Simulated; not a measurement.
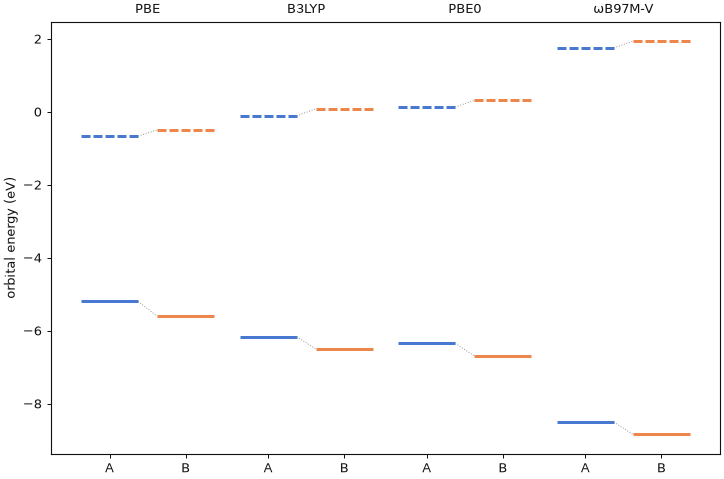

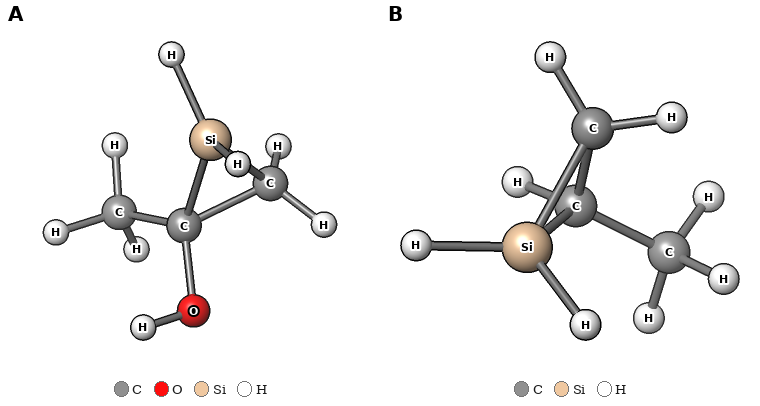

One change: A, C₃H₈OSi (SMILES C[C@@]1(O)C[SiH2]1), becomes B, C₃H₈Si (SMILES C[C@@H]1C[SiH2]1). OH on C is replaced by H. HOMO (solid) and LUMO (dashed) computed in def2-TZVPP at PBE0-D4/def2-TZVP geometries, both minima by their frequencies, gas phase. Empty levels above zero depend strongly on the basis.

What does the change do to HOMO and LUMO?

Answer. PBE: the HOMO falls by 0.41 eV, the LUMO rises by 0.17 eV, and the separation goes from 4.53 to 5.10 eV. B3LYP: the HOMO falls by 0.33 eV, the LUMO rises by 0.19 eV, and the separation goes from 6.05 to 6.58 eV. PBE0: the HOMO falls by 0.34 eV, the LUMO rises by 0.18 eV, and the separation goes from 6.48 to 7.00 eV. ωB97M-V: the HOMO falls by 0.34 eV, the LUMO rises by 0.18 eV, and the separation goes from 10.26 to 10.78 eV.

Do the functionals agree on the effect?

Answer. They agree on the direction for both levels; the HOMO shift lies between −0.41 and −0.33 eV and the LUMO shift between 0.17 and 0.19 eV, while the separations themselves differ by up to 5.7 eV between functionals.
